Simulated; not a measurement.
# Does disorder add resistance in series? Al(111) layers with 25 % Ru

Two lengths of the disordered region are known. What area resistance does the third give?

Set-up. Plane waves with PAW datasets at their recommended cutoffs (420 eV for most), Fermi-Dirac smearing; ballistic transmission by layer matching. The area resistance is RA = A (h/2e²)(1/T − 1/N), with T the zone-mean transmission per spin and N the lead's channels, both averaged over a few energies near the Fermi level; for magnets each spin is taken apart, with h/e², and the two conduct in parallel. Lateral cell 2x2, PBE, a fresh random draw for each length.

Results; the value marked ? is to be predicted:

```tsv
length (Å)	channels N	RA (fΩ m²)
9.35	5.477	1.12
18.7	5.490	1.99
28.0	5.470	?
```

Worked fit:

Ohm's law makes RA linear in the length: the slope is (1.99 − 1.12)/(18.7 − 9.35) = 0.0934 fΩ m² per Å, or 93 µΩ cm. Then 1.99 + 0.0934 × 9.35. Predicted: 2.86 fΩ m².

**The withheld run.**

3.46 fΩ m², so the prediction is 17 % too low. The three lengths together give 125 µΩ cm. Single draws scatter; these runs don't part the causes of the miss, and leave the question open.

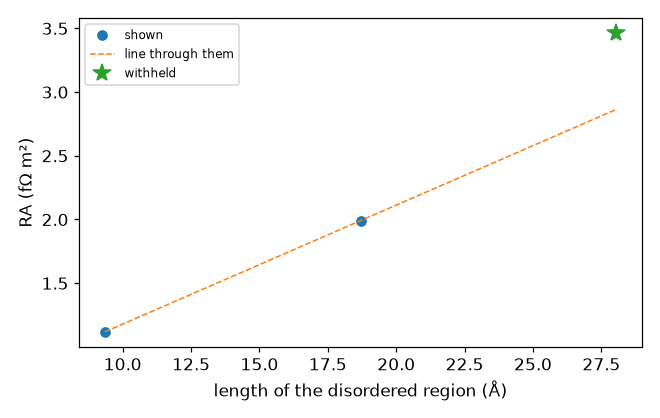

Area resistance against length.

Caveats: The scatterers repeat sideways with the small cell. The slope is a raw one; a model of isotropic scattering puts it 1.00 times the bulk value over these lengths. Atoms sit unrelaxed on the host's lattice, and the pair may not mix at random in practice.

Measured cost of this study's runs, whether or not they are used above (SCF and transmission, PBE, k-mesh 5×5×1, cutoff 420 eV), all on 4 threads of Arm Neoverse V1, shared host:

| formula | atoms | wall time |
| --- | --- | --- |
| Al9Ru | 40 | 4 min |
| Al6Ru | 56 | 10 min |
| Al5Ru | 72 | 14 min |

[Logs are printed without paths, hosts, clocks, repeated set-up lines and the standing remarks that a program may print on its own settings, such as how far it seeks lower states.]
